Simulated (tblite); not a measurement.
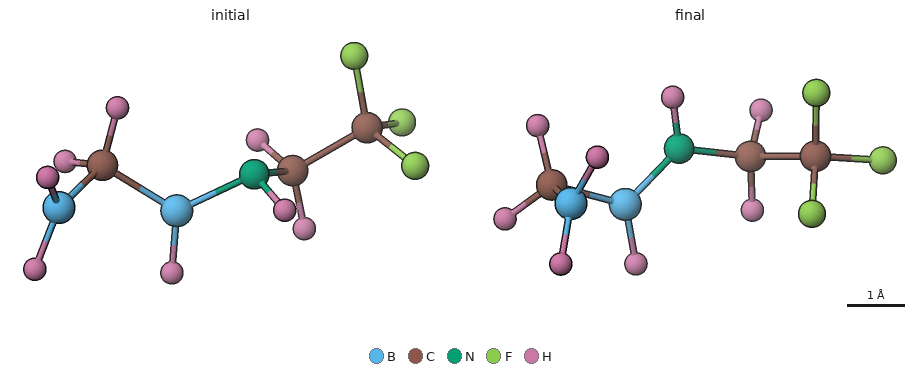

The structure of C₃H₈B₂F₃N before (left) and after (right) a relaxation, at one scale.

The picture is a ball-and-stick view, seen at a tilt.

Theory: GFN2-xTB geometry optimisation, gas phase (tblite 0.8.0). 

Question: Describe what moved and what it gained.

Answer: Over 185 geometry steps the energy falls by 1.479 eV. An H atom moves most after the best rigid fit: 2.62 Å. Largest moves by element: H 2.62 Å, F 1.52 Å, N 1.20 Å, B 0.96 Å, C 0.80 Å. Among the contacts that change: B–N 1.530 → 1.389 Å, C–F 1.388 → 1.337 Å, C–N 1.476 → 1.437 Å, C–H 1.125 → 1.088 Å. Among the angles between lasting bonds that change: B–N–C 108.6° → 127.0°, B–N–H 106.4° → 120.2°, B–C–B 110.3° → 106.2°. Among other motions, groups turn about B–C by about 30°, B–C by about 30°. The run took 1.1 s on 1 thread of Intel(R) Xeon(R) Platinum 8488C, on a shared host.
